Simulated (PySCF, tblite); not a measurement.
# C₅H₁₅BGeS: geometry, infrared bands and NMR shifts

What infrared bands and NMR shifts should C₅H₁₅BGeS (`B[CH2][GeH2][S]CC(C)C`) show?

Programs: tblite 0.8.0 and PySCF 2.14.0, with density-fitted response routines of our own. Each step states its level of theory. These are calculated values for one molecule in the gas phase, unless marked as measured. Atoms count from 0, in the outputs and in this text.

## (1) The molecule as given

23 atoms, charge 0, multiplicity 1; geometry from: force field or distance geometry start.

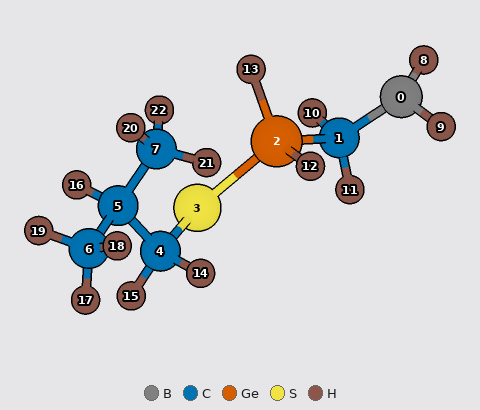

The starting geometry (boron grey, carbon blue, germanium orange, sulfur yellow, hydrogen brown), atoms numbered; sticks join atoms by distance.

## (2) Optimising the geometry with GFN2-xTB

What the job is given:

```
{"job": {"kind": "relax", "xc": "GFN2-xTB", "basis": "xTB"}, "charge": 0, "multiplicity": 1}
B      4.334300     1.019400    -0.058000
C      3.342200     0.008000    -0.772600
Ge     1.518200     0.465500    -0.200900
S      0.232900    -1.109300    -1.059500
C     -1.201100    -1.430700    -0.051800
C     -2.184500    -0.302700    -0.169700
C     -3.359000    -0.706600     0.708900
C     -1.594200     1.006300     0.249000
H      5.236200     1.410900    -0.740200
H      4.636100     0.741400     1.064700
H      3.342400     0.131400    -1.876900
H      3.476400    -1.043700    -0.480000
H      1.411700     0.531300     1.349500
H      1.246100     1.834800    -0.889400
H     -0.858600    -1.574100     0.997100
H     -1.702800    -2.420000    -0.284600
H     -2.555600    -0.185400    -1.218700
H     -3.399900    -1.822100     0.742000
H     -3.299300    -0.271100     1.716600
H     -4.261400    -0.349500     0.203400
H     -2.416800     1.740600     0.567600
H     -0.896000     0.910000     1.089000
H     -1.052200     1.442700    -0.602700
```

Started as:

```console
$ OMP_NUM_THREADS=1 python probes_run.py task.json out
```

One launch serves the whole session: the jobs run in the order shown.

Standard output:

```text
step      E/eV     max force
  0    -673.02696    2.631
  1    -673.32483    2.060
  2    -673.55936    1.140
  3    -673.67525    0.810
  4    -673.74991    0.420
  5    -673.77636    0.356
  6    -673.80469    0.367
  7    -673.82547    0.322
  8    -673.84592    0.405
  9    -673.86219    0.335
 10    -673.87418    0.244
 11    -673.88299    0.206
 12    -673.89176    0.209
 13    -673.90182    0.290
 14    -673.91278    0.283
 15    -673.92332    0.218
 16    -673.93316    0.259
 17    -673.94293    0.302
 18    -673.95238    0.248
 19    -673.96161    0.240
 20    -673.97218    0.255
 21    -673.98486    0.302
 22    -673.99818    0.362
 23    -674.01062    0.349
 24    -674.02171    0.287
 25    -674.02989    0.231
 26    -674.03557    0.192
 27    -674.04085    0.209
 28    -674.04618    0.203
 29    -674.05213    0.189
 30    -674.05818    0.174
 31    -674.06324    0.186
 32    -674.06759    0.209
 33    -674.07193    0.199
 34    -674.07572    0.197
 35    -674.08012    0.180
 36    -674.08432    0.116
 37    -674.08640    0.106
 38    -674.08790    0.082
 39    -674.08894    0.097
 40    -674.08968    0.078
 41    -674.09037    0.055
 42    -674.09105    0.057
 43    -674.09169    0.070
 44    -674.09225    0.063
 45    -674.09274    0.055
 46    -674.09318    0.050
 47    -674.09364    0.058
 48    -674.09415    0.071
 49    -674.09474    0.080
 50    -674.09538    0.069
 51    -674.09595    0.045
 52    -674.09642    0.039
 53    -674.09682    0.047
 54    -674.09715    0.044
 55    -674.09739    0.030
 56    -674.09755    0.030
 57    -674.09768    0.028
 58    -674.09778    0.021
 59    -674.09787    0.017
 60    -674.09794    0.019
 61    -674.09801    0.018
 62    -674.09807    0.022
 63    -674.09815    0.020
 64    -674.09822    0.015
 65    -674.09829    0.017
 66    -674.09836    0.018
 67    -674.09842    0.015
 68    -674.09849    0.016
 69    -674.09854    0.020
 70    -674.09859    0.019
 71    -674.09864    0.014
 72    -674.09868    0.012
 73    -674.09871    0.010
```

Relaxation path: (not every step is listed)

```csv
step,energy from step 0 (eV),largest force (eV/Å)
0,0.0000,2.6313
1,-0.2979,2.0598
2,-0.5324,1.1402
3,-0.6483,0.8103
4,-0.7229,0.4195
5,-0.7494,0.3556
6,-0.7777,0.3669
7,-0.7985,0.3219
8,-0.8190,0.4047
14,-0.8858,0.2826
20,-0.9452,0.2545
26,-1.0086,0.1920
32,-1.0406,0.2089
38,-1.0609,0.0818
44,-1.0653,0.0628
50,-1.0684,0.0694
56,-1.0706,0.0301
62,-1.0711,0.0218
68,-1.0715,0.0164
69,-1.0716,0.0198
70,-1.0716,0.0193
71,-1.0717,0.0145
72,-1.0717,0.0124
73,-1.0717,0.0101
```

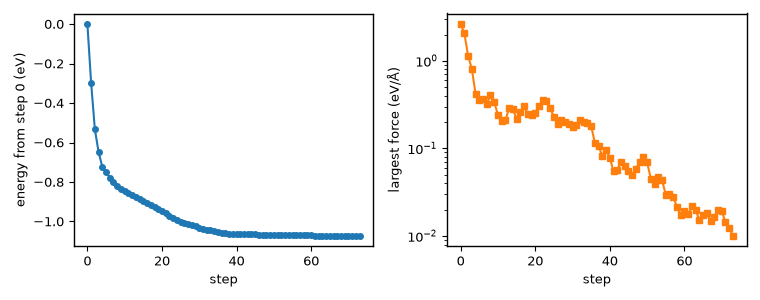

Energy and force, step by step.

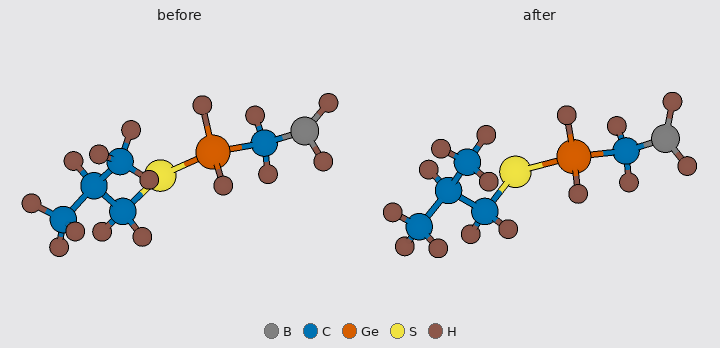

Before and after, at one scale.

Close pairs (by a distance rule), those that changed most:

```csv
bond,before (Å),after (Å),change (Å)
C7–H20,1.148,1.087,-0.061
S3–C4,1.782,1.833,+0.052
C4–H15,1.133,1.090,-0.044
B0–C1,1.587,1.547,-0.040
Ge2–H13,1.557,1.521,-0.035
Ge2–H12,1.555,1.523,-0.033
C1–Ge2,1.965,1.998,+0.032
C6–H17,1.117,1.088,-0.029
```

The end geometry stands in the next job.

## (3) Harmonic vibrations with GFN2-xTB

What the job is given:

```
{"job": {"kind": "ir", "xc": "GFN2-xTB", "basis": "xTB"}, "charge": 0, "multiplicity": 1}
B      4.492692     0.811180    -0.106448
C      3.522537    -0.183855    -0.784962
Ge     1.675875     0.372281    -0.263253
S      0.230627    -0.979958    -1.281723
C     -1.063514    -1.233851    -0.007994
C     -2.257776    -0.298060    -0.156512
C     -3.389843    -0.782378     0.749679
C     -1.886584     1.142083     0.178887
H      4.766930     1.816487    -0.637779
H      4.907607     0.593280     0.965585
H      3.528823    -0.158279    -1.875675
H      3.622153    -1.221819    -0.465059
H      1.411979     0.253301     1.231638
H      1.412191     1.830477    -0.607431
H     -0.604825    -1.132016     0.976633
H     -1.377002    -2.267984    -0.148127
H     -2.594206    -0.341696    -1.197732
H     -3.682713    -1.797837     0.493235
H     -3.076050    -0.765885     1.791488
H     -4.258514    -0.137611     0.641995
H     -2.760663     1.784424     0.105640
H     -1.492940     1.208550     1.192775
H     -1.131536     1.516149    -0.511845
```

Standard output:

```text
mode    cm-1     km/mol
  1      14.6      0.33
  2      36.2      0.23
  3      52.4      1.76
  4      59.8      0.80
  5      98.5      3.65
  6     170.9      0.74
  7     180.8      0.43
  8     200.3      0.85
  9     214.6      1.78
 10     221.0      1.04
 11     237.9      0.53
 12     338.6      4.81
 13     376.1     28.34
 14     387.8     41.33
 15     406.5      2.44
 16     434.8      1.29
 17     530.6     46.95
 18     596.8      5.17
 19     673.0    197.35
 20     680.5    158.64
 21     728.9      1.10
 22     823.5     44.42
 23     826.7    321.52
 24     841.2     10.23
 25     874.0     68.77
 26     884.3      3.29
 27     947.8      2.92
 28     980.2      7.13
 29     985.5      0.42
 30    1013.8     39.48
 31    1054.0    137.42
 32    1064.2     89.35
 33    1077.1      0.66
 34    1139.5      2.51
 35    1180.5      7.64
 36    1212.6    144.83
 37    1213.6      2.81
 38    1245.6      9.86
 39    1315.5      0.27
 40    1332.6      3.03
 41    1404.7      6.21
 42    1417.7      3.30
 43    1437.4      1.73
 44    1439.3      1.02
 45    1485.8      4.06
 46    1495.3      3.73
 47    1501.1      3.08
 48    1505.5      8.09
 49    1806.2    250.74
 50    1877.7    526.34
 51    2632.6    140.02
 52    2664.2    142.86
 53    2941.8     12.66
 54    2957.4      1.86
 55    2957.7     55.89
 56    2962.5     26.78
 57    2991.5     10.66
 58    3007.2     38.20
 59    3010.9     36.90
 60    3030.1     46.58
 61    3035.2     15.38
 62    3040.1     28.26
 63    3043.4     50.71
```

Which atoms move in the most intense modes:

```csv
cm⁻¹,km/mol,atoms
673,197.3,"H12 39 %, H13 16 %, H10 11 %"
680,158.6,"H13 43 %, H11 12 %, H8 12 %, H9 11 %"
827,321.5,"H12 31 %, H13 27 %, H8 13 %, H9 13 %"
1213,144.8,"H8 35 %, H9 35 %, B0 24 %"
1806,250.7,"H12 55 %, H13 44 %"
1878,526.3,"H13 54 %, H12 44 %"
2633,140.0,"H9 52 %, H8 43 %"
2664,142.9,"H8 49 %, H9 40 %, B0 11 %"
```

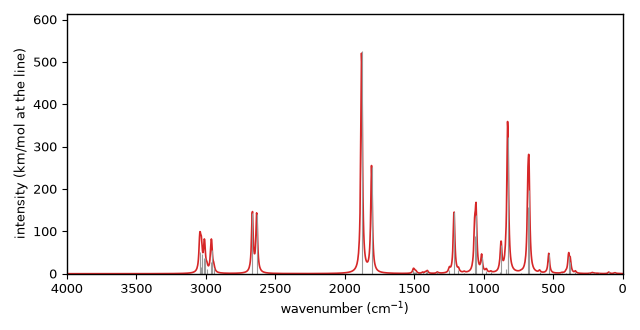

The infrared spectrum from these modes, unscaled. Lines are broadened to a width of 14 cm⁻¹ (Lorentzian).

## (4) NMR shieldings: PBE0/pcSseg-1

The job, as its differences from that of step 3:

```diff
@@ -1,2 +1,2 @@
-{"job": {"kind": "ir", "xc": "GFN2-xTB", "basis": "xTB"}, "charge": 0, "multiplicity": 1}
+{"job": {"kind": "nmr", "xc": "PBE0", "basis": "pcSseg-1"}, "charge": 0, "multiplicity": 1}
 B      4.492692     0.811180    -0.106448
```

With the program's defaults for keys left out, this is: GIAO PBE0/pcSseg-1 NMR shielding, non-relativistic, gas phase.

Standard output:

```text
coarse grid: 81896 points
cycle   1  E = -2698.5546057404  dE = -2.129e-01  |g| = 9.747e-01  |ddm| = 4.175e+00
cycle   2  E = -2698.5107474720  dE =  4.386e-02  |g| = 1.053e+00  |ddm| = 1.292e+00
cycle   3  E = -2698.6571237767  dE = -1.464e-01  |g| = 9.524e-02  |ddm| = 8.276e-01
cycle   4  E = -2698.6587384880  dE = -1.615e-03  |g| = 3.249e-02  |ddm| = 1.347e-01
cycle   5  E = -2698.6590321806  dE = -2.937e-04  |g| = 6.527e-03  |ddm| = 4.123e-02
cycle   6  E = -2698.6590416485  dE = -9.468e-06  |g| = 2.195e-03  |ddm| = 7.100e-03
final grid: 172616 points
cycle   7  E = -2698.6591437971  dE =  7.219e-07  |g| = 2.810e-03  |ddm| = 5.090e-03
cycle   8  E = -2698.6591418612  dE =  1.936e-06  |g| = 3.904e-03  |ddm| = 6.396e-03
cycle   9  E = -2698.6591458433  dE = -3.982e-06  |g| = 2.311e-04  |ddm| = 3.851e-03
cycle  10  E = -2698.6591458577  dE = -1.435e-08  |g| = 3.711e-05  |ddm| = 3.169e-04
cycle  11  E = -2698.6591458579  dE = -2.619e-10  |g| = 4.291e-06  |ddm| = 3.293e-05
converged SCF energy = -2698.6591458579

GIAO shielding tensors (ppm)
atom      isotropic    diamagn.    paramagn.     s11        s22        s33       span
  0 B       18.030     189.949    -171.918    -60.576    -20.642    135.309    195.885
  1 C      153.670     254.366    -100.696     97.992    171.350    191.669     93.677
  2 Ge    1390.423    2762.130   -1371.707   1280.457   1348.217   1542.595    262.138
  3 S      650.865    1060.648    -409.784    522.079    573.995    856.520    334.441
  4 C      137.428     253.089    -115.661    114.146    138.284    159.856     45.710
  5 C      149.277     247.848     -98.571    134.798    148.171    164.860     30.062
  6 C      162.271     246.400     -84.129    144.331    153.898    188.583     44.252
  7 C      163.926     250.868     -86.943    150.865    157.489    183.424     32.559
  8 H       24.153      27.977      -3.825     16.577     26.312     29.570     12.993
  9 H       24.100      28.041      -3.941     16.518     26.315     29.467     12.949
 10 H       29.217      30.783      -1.565     25.295     26.868     35.488     10.192
 11 H       29.209      31.528      -2.319     25.293     27.027     35.307     10.014
 12 H       27.127      33.142      -6.015     20.171     24.444     36.766     16.594
 13 H       26.430      32.367      -5.937     18.579     23.408     37.303     18.724
 14 H       29.841      34.631      -4.790     24.270     31.106     34.147      9.877
 15 H       28.693      33.929      -5.237     21.332     29.715     35.031     13.699
 16 H       30.186      33.074      -2.888     26.009     29.614     34.933      8.924
 17 H       30.633      28.824       1.808     25.890     28.350     37.658     11.768
 18 H       31.075      29.623       1.452     27.344     29.371     36.512      9.168
 19 H       30.541      28.087       2.454     25.742     27.923     37.958     12.216
 20 H       30.716      31.396      -0.680     25.911     28.343     37.893     11.982
 21 H       31.489      33.280      -1.790     27.735     30.690     36.043      8.308
 22 H       29.997      33.326      -3.328     24.509     31.083     34.399      9.889
```

Run time: 1.9 min. Hardware: 1 thread of Arm Neoverse N1, shared host; peak memory 1.1 GiB.

Shifts follow as δ = σ(reference) − σ, with reference shieldings (ppm) from runs at the same level and on the same kind of geometry: ¹H TMS 31.72, ¹³C TMS 186.9, ¹¹B BF3·OEt2 100.1, ³³S CS2 504, ⁷³Ge GeMe4 1331. The references are single molecules in the gas phase. Atoms listed in one row are averaged.

```csv
atoms,environment,σ (ppm),δ (ppm)
C4,sp3 CH2 bonded to S,137.4,49.5
C5,sp3 CH,149.3,37.6
C1,sp3 CH2 bonded to B and Ge,153.7,33.3
"C6, C7",methyl carbon,163.1,23.8
"H8, H9",hydrogen on a boron bonded to C,24.13,7.59
"H12, H13","hydrogen on a germanium bonded to C, S",26.78,4.94
"H10, H11",hydrogen on an sp3 CH2 bonded to B and Ge,29.21,2.50
"H14, H15",hydrogen on an sp3 CH2 bonded to S,29.27,2.45
H16,hydrogen on an sp3 CH,30.19,1.53
"H17, H18, H19, H20, H21, H22",hydrogen on a methyl carbon,30.74,0.98
B0,"boron bonded to C, 2 H",18.0,82.0
Ge2,"germanium bonded to C, S, 2 H",1390,-59
S3,"sulfur bonded to C, Ge",651,-147
```

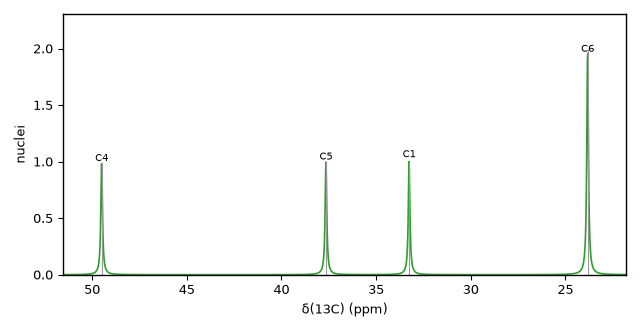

¹³C lines at the computed shifts, without couplings. Lines are broadened to a width of 0.10 ppm (Lorentzian).

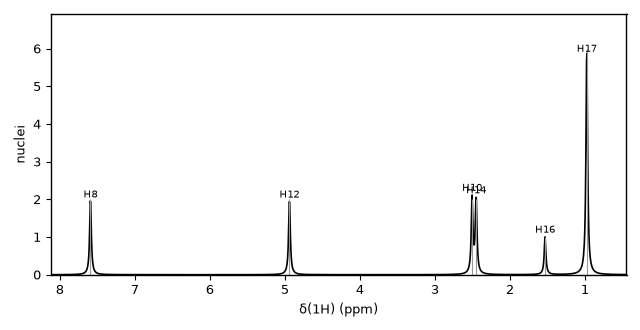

¹H lines at the computed shifts, without couplings. Lines are broadened to a width of 0.03 ppm (Lorentzian).

The run also stored atomic charges by several schemes (e):

```csv
atoms,Mulliken,IAO,Hirshfeld,ESP fit
B0,0.18,0.03,0.13,0.34
C1,-0.62,-0.62,-0.21,-0.46
Ge2,0.23,0.59,0.34,0.38
S3,-0.18,-0.18,-0.10,-0.32
C4,-0.28,-0.32,-0.07,-0.27
C5,-0.36,-0.09,-0.02,0.55
"C6, C7",-0.22,-0.42,-0.12,-0.65
```

IAO charges:

B0 0.03; C1 -0.62; Ge2 0.59; S3 -0.18; C4 -0.32; C5 -0.09; C6 -0.42; C7 -0.42; H8 0.01; H9 0.01; H10 0.17; H11 0.17; H12 -0.09; H13 -0.10; H14 0.14; H15 0.16; H16 0.14; H17 0.14; H18 0.13; H19 0.14; H20 0.14; H21 0.13; H22 0.14

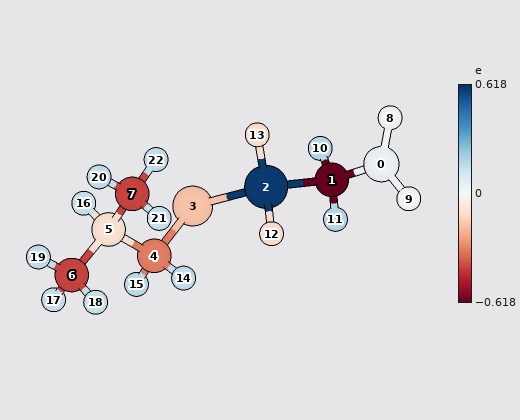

IAO charges, as colours on the atoms.

Mayer bond orders: B0–C1 1.03, C1–Ge2 0.96, Ge2–S3 1.01, S3–C4 1.00, C4–C5 0.97, C5–C6 1.03, C5–C7 1.03.

## (5) Summary of results

```
                                                               quantity                                   value
                              strongest single infrared mode (GFN2-xTB)                   1878 cm⁻¹, 526 km/mol
                                           zero-point energy (GFN2-xTB)                          114.8 kcal/mol
¹³C shifts against TMS (PBE0/pcSseg-1, means over atoms taken as alike)              49.5, 37.6, 33.3, 23.8 ppm
 ¹H shifts against TMS (PBE0/pcSseg-1, means over atoms taken as alike)  7.59, 4.94, 2.50, 2.45, 1.53, 0.98 ppm
                            ¹¹B shifts against BF3·OEt2 (PBE0/pcSseg-1)                                82.0 ppm
                              ⁷³Ge shifts against GeMe4 (PBE0/pcSseg-1)                                 -59 ppm
                                 ³³S shifts against CS2 (PBE0/pcSseg-1)                                -147 ppm
```

In words: Over 73 steps the energy fell by 1.072 eV; of the close pairs, C7–H20 changed most, 1.148 to 1.087 Å. All 63 modes are real, so the xTB geometry is a minimum. The strongest single mode, at 1878 cm⁻¹, moves mainly H13 and H12. GFN2-xTB is a fitted tight-binding method: band positions and strengths are rough. Its intensities can rank the bands wrongly. At PBE0/pcSseg-1: Shielding is most anisotropic at S3 (span 334 ppm, paramagnetic term -410 ppm). Spin-orbit coupling is left out, which matters for shieldings and couplings at and beside the heavy atoms.
